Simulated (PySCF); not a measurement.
**Excited-state calculation of C$_{5}$H$_{11}$NOSi**

C$_{5}$H$_{11}$NOSi, SMILES CC(=O)N1CCC[SiH2]1, computed with TDDFT PBE0/def2-SVPD, vertical, gas phase, core orbitals frozen in the response (PySCF 2.14.0).

The run did not end well. The geometry comes from this level: GFN2-xTB.

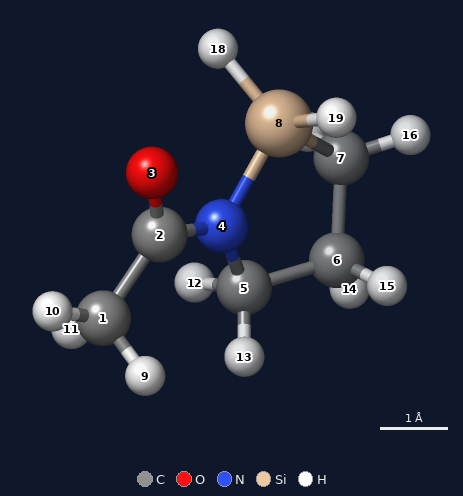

The input geometry (ball-and-stick view, seen at a tilt; atoms are numbered from 1 in the order of the input). Bond lengths as drawn: C–C 1.51 to 1.53 Å, C–H 1.09 to 1.10 Å, C–N 1.34 to 1.44 Å, C–O 1.22 Å, C–Si 1.91 Å, H–Si 1.46 Å and N–Si 1.76 Å.

**Input**
```
{"job": {"kind": "uv", "xc": "PBE0", "basis": "def2-SVPD", "nstates": 12, "ntriplets": 0, "tda": false, "scf": {"max_cycle": 2}}, "charge": 0, "multiplicity": 1}
C      2.701696    -0.458615    -0.256420
C      1.652905     0.464832     0.305146
O      1.907172     1.458195     0.970262
N      0.359883     0.199551     0.074099
C     -0.214903    -0.898737    -0.661339
C     -1.649800    -0.484916    -0.994148
C     -2.222947     0.258866     0.214260
Si    -0.758099     1.309949     0.847666
H      2.688637    -0.416274    -1.344310
H      3.679971    -0.150892     0.101516
H      2.501269    -1.482635     0.052283
H     -0.211653    -1.804971    -0.041743
H      0.357402    -1.104290    -1.570718
H     -2.247677    -1.356124    -1.266359
H     -1.626670     0.192428    -1.849734
H     -3.102165     0.831405    -0.068641
H     -2.541350    -0.458000     0.971439
H     -0.611813     1.282596     2.295945
H     -0.671662     2.626885     0.228497
```

The first line tells a small driver script what to run in PySCF; the rest is the geometry in Å.

Hardware: 1 CPU thread, shared host.

Command:
```bash
OMP_NUM_THREADS=1 python <driver script> task.json out
```

**What the program printed**
```
final grid: 149264 points
cycle   1  E = -615.7117987360  dE =  1.115e+00  |g| = 8.230e-01  |ddm| = 6.807e+00
cycle   2  E = -615.2662920260  dE =  4.455e-01  |g| = 1.688e+00  |ddm| = 4.291e+00
SCF not converged, last energy = -615.2662920260
```

**What the run reported**

```csv
quantity,value
outcome,not converged
total energy,−615.266292 hartree
HOMO,−2.62 eV
LUMO,0.30 eV
dipole moment,2.92 D
wall time,11 s
peak memory,0.85 GiB
```

**Diagnosis**

Some settings of this run were drawn to be unusual or wrong. The run did not converge. At least one of its steps failed, so the values that rest on that step are not results.

Hardware used: one thread of Intel Xeon Platinum 8259CL. The machine was shared with other jobs.
